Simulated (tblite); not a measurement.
## C$_{2}$H$_{3}$FGaN: frequency calculation

The run: frequency calculation of C$_{2}$H$_{3}$FGaN. Method and program: GFN1-xTB, R-SCC (tblite 0.8.0).

The geometry was optimised with GFN1-xTB.

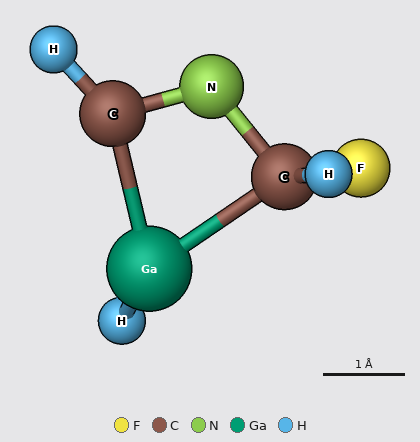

**Figure 1.** The structure (ball-and-stick view, seen at a tilt). Sticks mark near contacts. Bond lengths as drawn: C–F 1.38 Å, C–Ga 2.03 to 2.08 Å, C–H 1.09 to 1.10 Å, C–N 1.28 to 1.44 Å and Ga–H 1.62 Å.

Summary:

| quantity | value |
| --- | --- |
| outcome | converged |
| total energy | −15.399924 hartree |
| basis functions | 31 |
| largest force | 0.001 eV/Å |
| HOMO | −10.88 eV |
| LUMO | −7.64 eV |
| zero-point energy | 0.042362 hartree |
| dipole moment | 4.36 D |
| wavenumbers, lowest and highest | 132 and 2995 cm⁻¹ |
| hardware | 1 thread of Intel Xeon @ 2.70GHz, 189 GiB of memory available, shared host |
| wall time | 0.8 s |
| peak memory | 0.067 GiB |

Input file (xtb_job.py):
```python
"""GFN1-xTB harmonic vibrations"""
import json
import numpy as np
from tblite.interface import Calculator
from tblite.interface import symbols_to_numbers
from ase.data import atomic_masses

symbols = list(map(str, np.loadtxt("geom.xyz", skiprows=2, usecols=0, dtype=str, ndmin=1)))
numbers = np.array(symbols_to_numbers(symbols))
positions = np.loadtxt("geom.xyz", skiprows=2, usecols=(1, 2, 3), ndmin=2) / 0.529177210903

calc = Calculator("GFN1-xTB", numbers, positions, charge=0, uhf=0)
calc.set("verbosity", 0)
calc.set("accuracy", 0.01)
sp = calc.singlepoint()
h = 0.005  # bohr
n = positions.size
H, D = np.zeros((n, n)), np.zeros((n, 3))
for a in range(n):
    g, d = [], []
    for sign in (1, -1):
        x = positions.ravel().copy()
        x[a] += sign * h
        calc.update(x.reshape(-1, 3))
        y = calc.singlepoint()
        g.append(y.get('gradient').ravel())
        d.append(y.get('dipole'))
    H[a], D[a] = (g[0] - g[1]) / (2 * h), (d[0] - d[1]) / (2 * h)
mass = np.repeat(atomic_masses[numbers], 3)
H = (H + H.T) / 2 / np.sqrt(np.outer(mass, mass))
# project out translations and rotations
com = positions - atomic_masses[numbers] @ positions / atomic_masses[numbers].sum()
T = [np.tile(v, len(numbers)) for v in np.eye(3)] + [np.cross(com, v).ravel() for v in np.eye(3)]
U, sv, _ = np.linalg.svd((np.array(T) * np.sqrt(mass)).T)
Q = U[:, (sv > 1e-3 * sv.max()).sum():]
w, V = np.linalg.eigh(Q.T @ H @ Q)
freq = np.sign(w) * np.sqrt(np.abs(w)) * 5140.487
inten = (((Q @ V).T / np.sqrt(mass)) @ D) ** 2
inten = inten.sum(axis=1) * 974.88
print(f"E = {sp.get('energy'):.8f} Eh, max gradient {np.abs(sp.get('gradient')).max():.2e} Eh/bohr")
print("mode   frequency/cm^-1   IR/(km/mol)")
for i, (v, s) in enumerate(zip(freq, inten), 1):
    print(f"{i:4d} {v:14.2f} {s:14.3f}")
zpe = freq[freq > 0].sum() / 2 / 219474.63
print(f"imaginary modes: {(freq < -10).sum()}, zero-point energy {zpe:.6f} Eh = {zpe * 27.211386:.4f} eV")
out = {k: np.asarray(sp.get(k)).tolist() for k in ("energy", "gradient", "charges", "dipole", "orbital-energies", "orbital-occupations")}
out.update(symbols=symbols, positions=(positions * 0.529177210903).tolist(), frequencies=freq.tolist(), intensities=inten.tolist(), zpe=zpe)
json.dump(out, open("results.json", "w"))
```

File geom.xyz:
```
8

F     -2.067640     0.007575     0.226006
C     -0.805242     0.534020     0.380691
N      0.080819    -0.445508     0.960046
C      1.208861    -0.524442     0.363679
Ga     0.464895     0.447375    -1.259757
H     -0.913529     1.372701     1.085772
H      1.986751    -1.130521     0.833729
H      0.137185    -0.318400    -2.645964
```

Launched with:
```bash
python xtb_job.py
```

Output:
```
E = -15.39992353 Eh, max gradient 2.44e-05 Eh/bohr
mode   frequency/cm^-1   IR/(km/mol)
   1         131.82          1.808
   2         231.53          9.826
   3         324.31         72.971
   4         386.04         31.838
   5         433.42        240.240
   6         510.23         12.645
   7         518.16         26.127
   8         696.11         76.267
   9         801.26        137.888
  10         947.29        156.880
  11        1032.96        201.354
  12        1060.34         58.154
  13        1167.56        238.381
  14        1268.06         20.549
  15        1531.92        622.037
  16        1650.70        536.799
  17        2907.73         53.124
  18        2995.14         61.141
imaginary modes: 0, zero-point energy 0.042362 Eh = 1.1527 eV
```

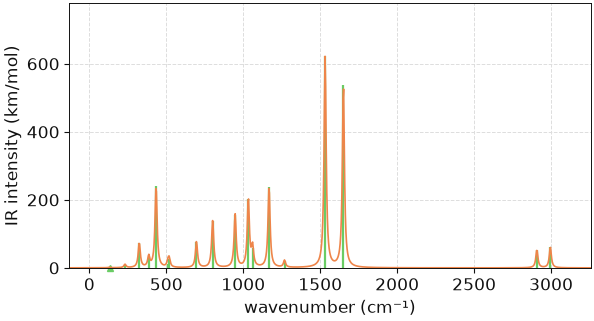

**Figure 2.** Harmonic infrared spectrum, unscaled: sticks (degenerate modes added up, dark ones marked on the axis) with a Lorentzian envelope of 16 cm⁻¹ full width, scaled to the tallest stick. 18 modes from 132 to 2995 cm⁻¹, none imaginary. The strongest line is at 1532 cm⁻¹ (622 km/mol).

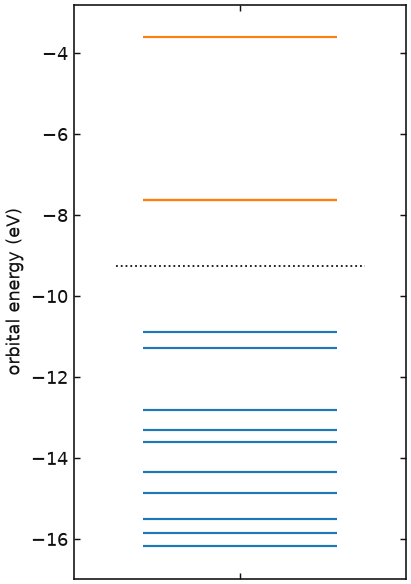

**Figure 3.** Orbital energies near the frontier; the dotted line parts filled from empty levels, and levels within 0.02 eV of each other stand side by side. Highest filled −10.88 eV, lowest empty −7.64 eV, 3.24 eV apart.

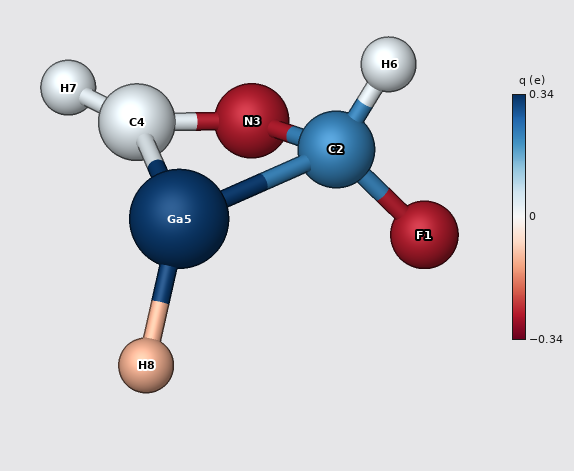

**Figure 4.** Mulliken charges, as the colour of each atom (ball-and-stick view, seen at a tilt; atoms are numbered from 1 in the order of the input). By element: F −0.27, C +0.03 to +0.23, N −0.27, Ga +0.33 and H −0.12 to +0.03 e.
